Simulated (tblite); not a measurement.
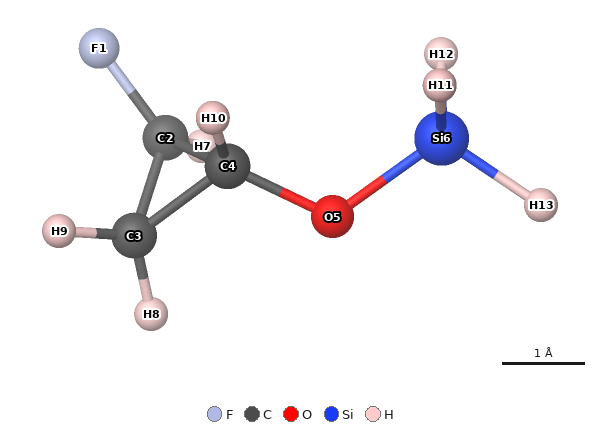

*The structure as given in the input (ball-and-stick view, seen at a tilt; atoms are numbered from 1 in the order of the input).*

Bond lengths as drawn: C–C 1.50 Å, C–F 1.37 Å, C–H 1.07 to 1.10 Å, C–O 1.44 Å, H–Si 1.48 to 1.49 Å and O–Si 1.66 Å.

# Geometry relaxation, with input and output: C3H7FOSi

C3H7FOSi, computed with GFN2-xTB geometry optimisation, gas phase (tblite 0.8.0).

It belongs to a series of runs on one base structure; here: constitutional isomer.

## The input
```
{"job": {"kind": "relax", "xc": "GFN2-xTB", "basis": "xTB"}, "charge": 0, "multiplicity": 1}
F     -1.738400     1.915300    -0.248400
C     -1.176600     0.730200    -0.655900
C     -1.773000    -0.538900    -0.126600
C     -0.449700    -0.062900     0.392100
O      0.675400    -0.861500    -0.029100
Si     2.199000    -0.248800     0.225100
H     -0.799000     0.785300    -1.660800
H     -1.791400    -1.391100    -0.782300
H     -2.640200    -0.447100     0.518300
H     -0.461600     0.313000     1.422900
H      2.371300     0.042300     1.671300
H      2.365400     1.001800    -0.548100
H      3.214400    -1.237000    -0.196200
```

The first line tells a small driver script what to run in tblite; the rest is the geometry in Å.

Hardware: 1 CPU thread, shared host.

Launched with:
```bash
OMP_NUM_THREADS=1 python <driver script> task.json out
```

## What the program printed
```
step      E/eV     max force
  0    -558.90049    1.819
  1    -558.97438    1.046
  2    -559.02215    0.602
  3    -559.03648    0.403
  4    -559.04689    0.364
  5    -559.05719    0.370
  6    -559.07174    0.433
  7    -559.08228    0.303
  8    -559.08956    0.217
  9    -559.09447    0.185
 10    -559.09839    0.190
 11    -559.10152    0.168
 12    -559.10384    0.131
 13    -559.10566    0.131
 14    -559.10728    0.115
 15    -559.10872    0.109
 16    -559.10982    0.076
 17    -559.11059    0.073
 18    -559.11120    0.072
 19    -559.11181    0.068
 20    -559.11268    0.083
 21    -559.11394    0.115
 22    -559.11533    0.112
 23    -559.11647    0.078
 24    -559.11738    0.072
 25    -559.11832    0.097
 26    -559.11943    0.119
 27    -559.12047    0.088
 28    -559.12110    0.053
 29    -559.12140    0.041
 30    -559.12161    0.042
 31    -559.12181    0.039
 32    -559.12200    0.039
 33    -559.12217    0.041
 34    -559.12232    0.035
 35    -559.12245    0.030
 36    -559.12255    0.021
 37    -559.12260    0.023
 38    -559.12264    0.019
 39    -559.12267    0.014
 40    -559.12271    0.014
 41    -559.12274    0.020
 42    -559.12277    0.016
 43    -559.12279    0.013
 44    -559.12281    0.010
```

## Trajectory as extended XYZ (Å, eV, eV/Å), 8 of the 45 frames kept, from step=0 to step=44
```
13
Properties=species:S:1:pos:R:3:forces:R:3 step=0 energy=-558.90049
F    -1.7384    1.9153   -0.2484    0.1460  -0.2700  -0.2110
C    -1.1766    0.7302   -0.6559    0.0290  -0.0040   0.6110
C    -1.7730   -0.5389   -0.1266   -0.3860   0.1930   0.0190
C    -0.4497   -0.0629    0.3921    0.5960  -1.1460  -0.3980
O     0.6754   -0.8615   -0.0291   -0.3790   1.5370   0.8960
Si    2.1990   -0.2488    0.2251    0.0840  -0.0320   0.0440
H    -0.7990    0.7853   -1.6608    0.0610   0.1090  -0.1540
H    -1.7914   -1.3911   -0.7823    0.0300  -0.0520  -0.0700
H    -2.6402   -0.4471    0.5183    0.1640  -0.0440  -0.0640
H    -0.4616    0.3130    1.4229    0.4330  -0.1320  -0.5260
H     2.3713    0.0423    1.6713   -0.0970  -0.0470  -0.3300
H     2.3654    1.0018   -0.5481   -0.0790  -0.2170   0.1510
H     3.2144   -1.2370   -0.1962   -0.6030   0.1050   0.0320
13
Properties=species:S:1:pos:R:3:forces:R:3 step=6 energy=-559.07174
F    -1.7183    1.9006   -0.2542   -0.0230  -0.0070   0.0210
C    -1.1671    0.7144   -0.6450   -0.0920   0.0000   0.1020
C    -1.7866   -0.5555   -0.1407    0.0830   0.0840   0.0740
C    -0.4541   -0.1002    0.3846    0.3870  -0.1730  -0.0880
O     0.7026   -0.7799    0.0297   -0.2530  -0.0110  -0.0730
Si    2.2173   -0.2069    0.2447   -0.0900  -0.1250  -0.0260
H    -0.7932    0.7919   -1.6525    0.0760  -0.0420  -0.1300
H    -1.8083   -1.3998   -0.8111   -0.0300   0.0300   0.0190
H    -2.6327   -0.4582    0.5260    0.0650  -0.0830  -0.0870
H    -0.4037    0.3049    1.3865   -0.1490   0.0570   0.0960
H     2.3731    0.0518    1.6661    0.1180   0.1350   0.2180
H     2.3675    1.0041   -0.5409    0.0970   0.2500  -0.0730
H     3.0990   -1.2667   -0.2111   -0.1890  -0.1140  -0.0530
13
Properties=species:S:1:pos:R:3:forces:R:3 step=13 energy=-559.10566
F    -1.7145    1.8908   -0.2480    0.0050   0.0440  -0.0110
C    -1.1549    0.7108   -0.6423   -0.1300  -0.0070  -0.0160
C    -1.7695   -0.5608   -0.1412   -0.0570  -0.0190  -0.0260
C    -0.4399   -0.1069    0.3825    0.0370   0.0160  -0.0060
O     0.7086   -0.7717    0.0239   -0.0530   0.0270   0.0610
Si    2.2135   -0.1852    0.2544    0.0280  -0.0630  -0.0320
H    -0.7824    0.7787   -1.6547    0.0240   0.0160  -0.0180
H    -1.8111   -1.3943   -0.8198    0.0690  -0.0690  -0.0600
H    -2.6158   -0.4853    0.5222   -0.0150   0.0240   0.0240
H    -0.4222    0.3050    1.3841   -0.0040  -0.0010   0.0960
H     2.4104    0.0967    1.6787    0.0400   0.0310  -0.0190
H     2.3991    1.0408   -0.5224    0.0450   0.0300   0.0240
H     2.9744   -1.3183   -0.2352    0.0110  -0.0300  -0.0160
13
Properties=species:S:1:pos:R:3:forces:R:3 step=19 energy=-559.11181
F    -1.7207    1.8972   -0.2551   -0.0500  -0.0160  -0.0170
C    -1.1675    0.7120   -0.6434    0.0230   0.0100   0.0130
C    -1.7727   -0.5655   -0.1456   -0.0110   0.0220  -0.0160
C    -0.4507   -0.0989    0.3887    0.0180   0.0230   0.0160
O     0.7003   -0.7592    0.0372    0.0510  -0.0060   0.0040
Si    2.2156   -0.1933    0.2478    0.0450   0.0350   0.0150
H    -0.7801    0.7801   -1.6517   -0.0030   0.0070   0.0190
H    -1.7878   -1.4019   -0.8252   -0.0070  -0.0020   0.0030
H    -2.6173   -0.4919    0.5199   -0.0520  -0.0350  -0.0270
H    -0.4397    0.3007    1.3969   -0.0210   0.0340   0.0280
H     2.4371    0.1146    1.6655    0.0240  -0.0420  -0.0280
H     2.4243    1.0482   -0.5053    0.0100  -0.0580  -0.0160
H     2.9549   -1.3416   -0.2473   -0.0280   0.0290   0.0050
13
Properties=species:S:1:pos:R:3:forces:R:3 step=25 energy=-559.11832
F    -1.7670    1.8948   -0.2749   -0.0110  -0.0360   0.0410
C    -1.1775    0.7184   -0.6354    0.0180  -0.0080  -0.0210
C    -1.7718   -0.5681   -0.1497    0.0370  -0.0290   0.0020
C    -0.4613   -0.0794    0.4104   -0.0940   0.0220   0.0100
O     0.7020   -0.7282    0.0714   -0.0430   0.0330   0.0050
Si    2.2328   -0.1939    0.2463   -0.0660   0.0230   0.0180
H    -0.7735    0.7904   -1.6374    0.0120  -0.0100   0.0210
H    -1.7610   -1.4058   -0.8296    0.0450   0.0250  -0.0010
H    -2.6444   -0.5234    0.4851    0.0690   0.0380   0.0050
H    -0.4719    0.3168    1.4229   -0.0100   0.0010  -0.0620
H     2.4978    0.1071    1.6539    0.0290  -0.0230   0.0360
H     2.4702    1.0340   -0.5151   -0.0080  -0.0110  -0.0420
H     2.9213   -1.3624   -0.2656    0.0210  -0.0250  -0.0120
13
Properties=species:S:1:pos:R:3:forces:R:3 step=31 energy=-559.12181
F    -1.8010    1.8840   -0.2752   -0.0060   0.0140   0.0070
C    -1.1846    0.7218   -0.6336   -0.0190   0.0010  -0.0090
C    -1.7676   -0.5720   -0.1561    0.0150  -0.0080   0.0120
C    -0.4754   -0.0649    0.4223    0.0380   0.0020  -0.0100
O     0.6945   -0.7047    0.0925    0.0020  -0.0080   0.0170
Si    2.2332   -0.1938    0.2490    0.0170  -0.0260  -0.0090
H    -0.7644    0.7973   -1.6271    0.0100   0.0290  -0.0210
H    -1.7289   -1.4084   -0.8346    0.0080  -0.0150   0.0010
H    -2.6453   -0.5305    0.4692    0.0020  -0.0040  -0.0010
H    -0.4993    0.3341    1.4311   -0.0090   0.0080   0.0080
H     2.5400    0.0921    1.6527   -0.0070  -0.0010  -0.0040
H     2.4902    1.0174   -0.5333   -0.0280   0.0030  -0.0010
H     2.9043   -1.3717   -0.2748   -0.0220   0.0060   0.0110
13
Properties=species:S:1:pos:R:3:forces:R:3 step=38 energy=-559.12264
F    -1.8116    1.8809   -0.2737    0.0000   0.0010   0.0060
C    -1.1855    0.7241   -0.6357    0.0010   0.0020   0.0050
C    -1.7612   -0.5737   -0.1581   -0.0090   0.0070  -0.0090
C    -0.4750   -0.0581    0.4242    0.0060  -0.0090   0.0050
O     0.6945   -0.7015    0.1047   -0.0060  -0.0060  -0.0050
Si    2.2354   -0.1971    0.2487    0.0010  -0.0070   0.0000
H    -0.7626    0.8121   -1.6276    0.0000  -0.0070  -0.0040
H    -1.7143   -1.4134   -0.8322    0.0100  -0.0020  -0.0070
H    -2.6417   -0.5360    0.4633   -0.0070  -0.0010  -0.0040
H    -0.5088    0.3425    1.4321    0.0120   0.0120   0.0090
H     2.5505    0.0884    1.6503    0.0060   0.0060   0.0010
H     2.4822    1.0133   -0.5379   -0.0080   0.0020  -0.0010
H     2.8937   -1.3810   -0.2759   -0.0040   0.0030   0.0040
13
Properties=species:S:1:pos:R:3:forces:R:3 step=44 energy=-559.12281
F    -1.8114    1.8806   -0.2706    0.0080  -0.0040  -0.0040
C    -1.1845    0.7248   -0.6352    0.0000  -0.0040   0.0010
C    -1.7605   -0.5733   -0.1587   -0.0020   0.0020  -0.0010
C    -0.4747   -0.0581    0.4252   -0.0010   0.0040  -0.0010
O     0.6933   -0.7044    0.1057    0.0020  -0.0010   0.0020
Si    2.2340   -0.1987    0.2490   -0.0040   0.0060   0.0010
H    -0.7630    0.8130   -1.6280   -0.0010   0.0010   0.0090
H    -1.7085   -1.4129   -0.8332    0.0020   0.0060   0.0020
H    -2.6434   -0.5374    0.4594   -0.0010  -0.0010  -0.0030
H    -0.5045    0.3467    1.4321   -0.0050  -0.0040  -0.0020
H     2.5528    0.0904    1.6493    0.0000   0.0010  -0.0030
H     2.4745    1.0126   -0.5384   -0.0020  -0.0020  -0.0030
H     2.8914   -1.3828   -0.2744    0.0030  -0.0030  -0.0010
```

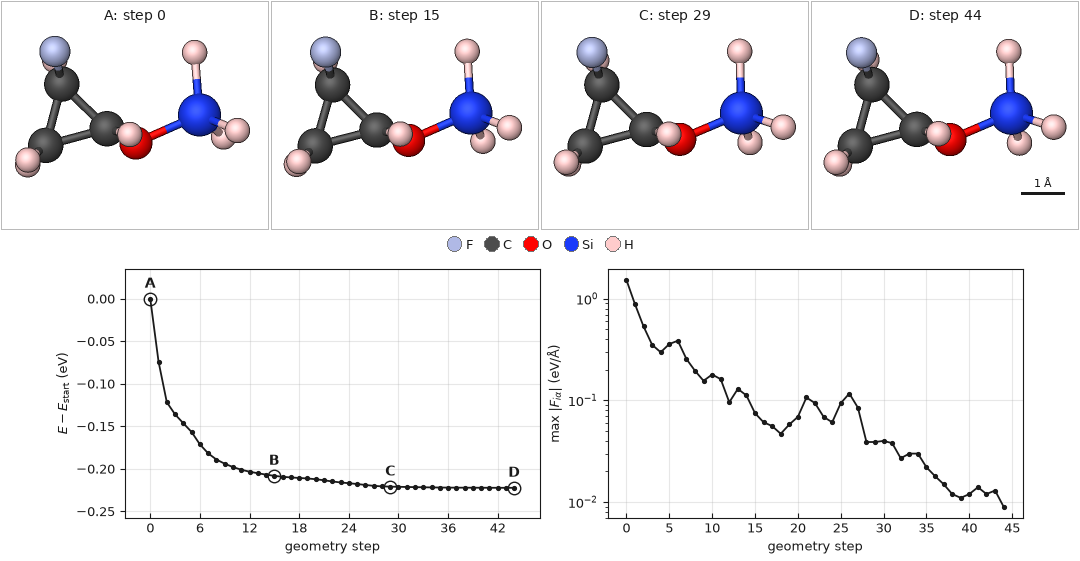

*Frames of the relaxation (ball-and-stick view, seen at a tilt) above the curves, on which the letters mark them (steps are counted from 0).*

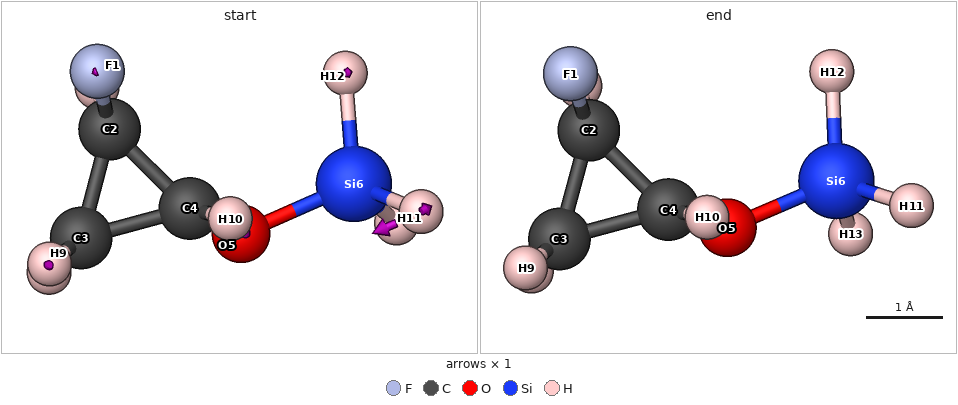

*Before (left) and after (right) the relaxation, at one scale (ball-and-stick view, seen at a tilt). The pink arrows give the displacements, at true length.*

The energy falls by 0.222 eV in 44 geometry steps. The largest force component goes from 1.5 to 0.009 eV/Å. The atom that moves furthest after the best rigid fit is H13 (0.36 Å). Largest moves by element: H 0.36 Å, O 0.21 Å, F 0.08 Å, Si 0.07 Å, C 0.05 Å. Distances before and after: C4–O5 1.443 → 1.373 Å, O5–Si6 1.662 → 1.628 Å, Si6–H13 1.478 → 1.452 Å, Si6–H11 1.485 → 1.465 Å. Among the angles that change: C4–O5–Si6 117.8° → 129.7°, O5–Si6–H13 109.9° → 98.2°, H11–Si6–H13 109.2° → 114.0°. (Atoms are counted from 1 in the order of the input.)

## Summary

```csv
quantity,value
outcome,converged
total energy,−559.1228 eV
peak memory,0.18 GiB
```

Run time: the GFN2-xTB geometry optimisation behind this (13 atoms in its input) needed 0.18 s on one thread of Arm Neoverse V2. The machine was shared with other jobs, which can slow a run.
